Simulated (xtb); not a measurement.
# C3H4ClF (SMILES FC1(Cl)CC1): GFN1-xTB (ALPB thf, surface grid extreme)

We compute a structure relaxation of C3H4ClF. 

The results are computed with xtb 6.7.1.

4 further runs of the same task are left out: 4 set aside as unsound or not needed.

**1. The system as given**

C3H4ClF: 9 atoms, total charge 0, spin state singlet. SMILES: `FC1(Cl)CC1`. The shape was relaxed beforehand at GFN1-xTB. The run starts from this shape.

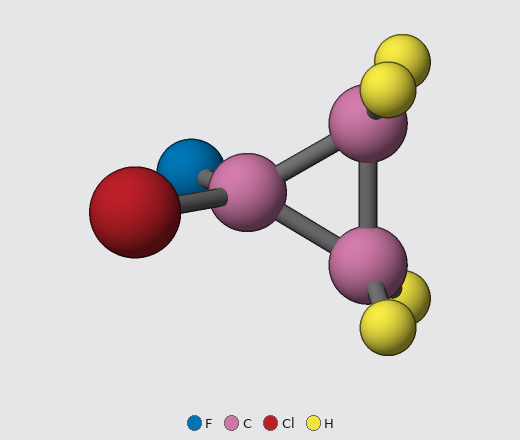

Viewed from a chosen angle; fluorine blue, carbon pink, chlorine red, hydrogen yellow.

**2. A structure relaxation at GFN1-xTB (ALPB thf, surface grid extreme)**

xcontrol

```
$gbsa
   gbsagrid=extreme
$end
```

input.xyz

```xyz
9
start
F      0.57727900    -1.69611700    -0.60577200
C      0.62878300    -0.46376400    -0.05938700
Cl     2.23795700    -0.07418700     0.47269100
C     -0.26299500     0.56052900    -0.65786500
C     -0.56949200    -0.02900200     0.70070600
H      0.08921300     1.58272100    -0.70568300
H     -0.88239300     0.25446500    -1.49155800
H     -1.39321100    -0.72806000     0.77267200
H     -0.42513100     0.59340400     1.57419600
```

Started as:

```sh
$ xtb input.xyz --opt --input xcontrol --chrg 0 --uhf 0 --gfn 1 --alpb thf --parallel 1 > xtb.out 2> xtb.err
```

Standard output:

```text
* xtb version 6.7.1
[...]
      * Solvation model:               ALPB
        Solvent                        thf
[...]
        Solvent mass                       7.2106E+01 g/mol
[...]
          :  # basis functions                  34          :
[...]
          :  # electrons                        30          :
[...]
          :  Hamiltonian                  GFN1-xTB          :
[...]
          :  net charge                          0          :
          :  unpaired electrons                  0          :
[...]
   *** convergence criteria satisfied after 9 iterations ***
[...]
   *** GEOMETRY OPTIMIZATION CONVERGED AFTER 4 ITERATIONS ***
[...]
   *** convergence criteria satisfied after 3 iterations ***
[...]
         ::                     SUMMARY                     ::
         :::::::::::::::::::::::::::::::::::::::::::::::::::::
         :: total energy             -17.874349405695 Eh    ::
         :: total w/o Gsasa/hb       -17.870307135800 Eh    ::
         :: gradient norm              0.000236314333 Eh/a0 ::
         :: HOMO-LUMO gap              6.504238564070 eV    ::
         ::.................................................::
         :: SCC energy               -18.005799279845 Eh    ::
         :: -> electrostatic           0.025547988741 Eh    ::
         :: -> Gsolv                  -0.007318055969 Eh    ::
         ::    -> Gelec               -0.003275786074 Eh    ::
         ::    -> Gsasa               -0.009352266076 Eh    ::
         ::    -> Ghb                 -0.000924291237 Eh    ::
         ::    -> Gshift               0.006234287418 Eh    ::
         :: repulsion energy           0.134158219912 Eh    ::
         :: dispersion energy         -0.002708345761 Eh    ::
         :: halogen bond corr.         0.000000000000 Eh    ::
[...]
        15        2.0000           -0.4447357             -12.1019 (HOMO)
        16                         -0.2057094              -5.5976 (LUMO)
[...]
     #   Z sym  total        # sym  WBO       # sym  WBO       # sym  WBO
 ---------------------------------------------------------------------------
     1   9 F    1.018 --     2 C    0.909
     2   6 C    3.812 --     5 C    0.977     4 C    0.977     3 Cl   0.945
                             1 F    0.909
     3  17 Cl   1.056 --     2 C    0.945
     4   6 C    3.941 --     6 H    0.977     2 C    0.977     7 H    0.974
                             5 C    0.957
     5   6 C    3.941 --     9 H    0.977     2 C    0.977     8 H    0.974
                             4 C    0.957
     6   1 H    1.003 --     4 C    0.977
     7   1 H    0.999 --     4 C    0.974
     8   1 H    0.999 --     5 C    0.974
     9   1 H    1.003 --     5 C    0.977
 ---------------------------------------------------------------------------
[...]
          | TOTAL ENERGY              -17.874349405695 Eh   |
          | GRADIENT NORM               0.000236314333 Eh/α |
          | HOMO-LUMO GAP               6.504238564070 eV   |
           -------------------------------------------------
[...]
```

Standard error:

```text
normal termination of xtb
```

It took 0.19 s on 1 thread of Intel Xeon at 2.50GHz (Skylake/Cascade Lake), shared host.

Step by step:

| step | energy from the first frame kept (eV) |
| --- | --- |
| 0 | 0.0000 |
| 1 | -0.0009 |
| 2 | -0.0012 |
| 3 | -0.0012 |

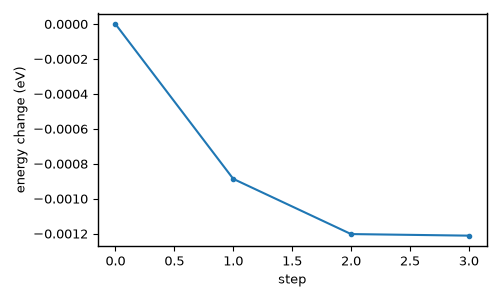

Energy along the run.

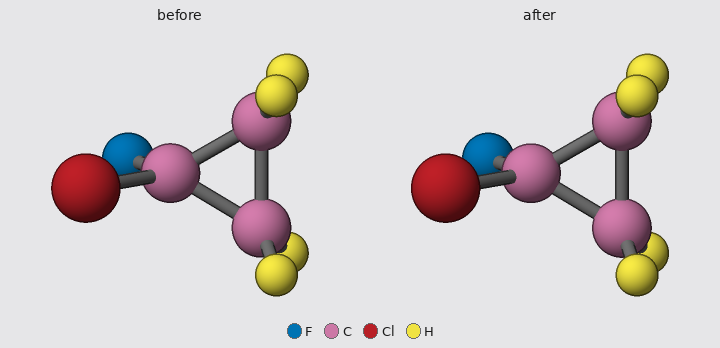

Before and after, at one scale.

After the run. Bond lengths: F1–C2 1.356 Å, C2–Cl3 1.742 Å, C2–C4 1.483 Å, C2–C5 1.483 Å, C4–C5 1.513 Å, C4–H6 1.081 Å, C4–H7 1.082 Å, C5–H8 1.082 Å, C5–H9 1.081 Å. Some angles: F1–C2–Cl3 110.7°, F1–C2–C4 116.4°, F1–C2–C5 116.4°, Cl3–C2–C4 122.1°, Cl3–C2–C5 122.1°, C4–C2–C5 61.4°, C2–C4–C5 59.3°, C2–C5–C4 59.3°, C2–C4–H6 118.3°, C2–C4–H7 117.4°.

**3. Summary of results**

At GFN1-xTB (ALPB thf, surface grid extreme):

```
                  quantity         value
   total energy at the end  -17.87435 Eh
             dipole moment        2.55 D
               HOMO energy     -12.10 eV
               LUMO energy      -5.60 eV
             HOMO–LUMO gap       6.50 eV
         dispersion energy  -7.11 kJ/mol
solvent term in the energy  -19.2 kJ/mol
```

**Reading.** At the final geometry: Bond lengths: F1–C2 1.356 Å, C2–Cl3 1.742 Å, C2–C4 1.483 Å, C2–C5 1.483 Å, C4–C5 1.513 Å, C4–H6 1.081 Å, C4–H7 1.082 Å, C5–H8 1.082 Å, C5–H9 1.081 Å. Some angles: F1–C2–Cl3 110.7°, F1–C2–C4 116.4°, F1–C2–C5 116.4°, Cl3–C2–C4 122.1°, Cl3–C2–C5 122.1°, C4–C2–C5 61.4°, C2–C4–C5 59.3°, C2–C5–C4 59.3°, C2–C4–H6 118.3°, C2–C4–H7 117.4°. The optimisation took 4 steps and changed the energy by -0.001 eV.
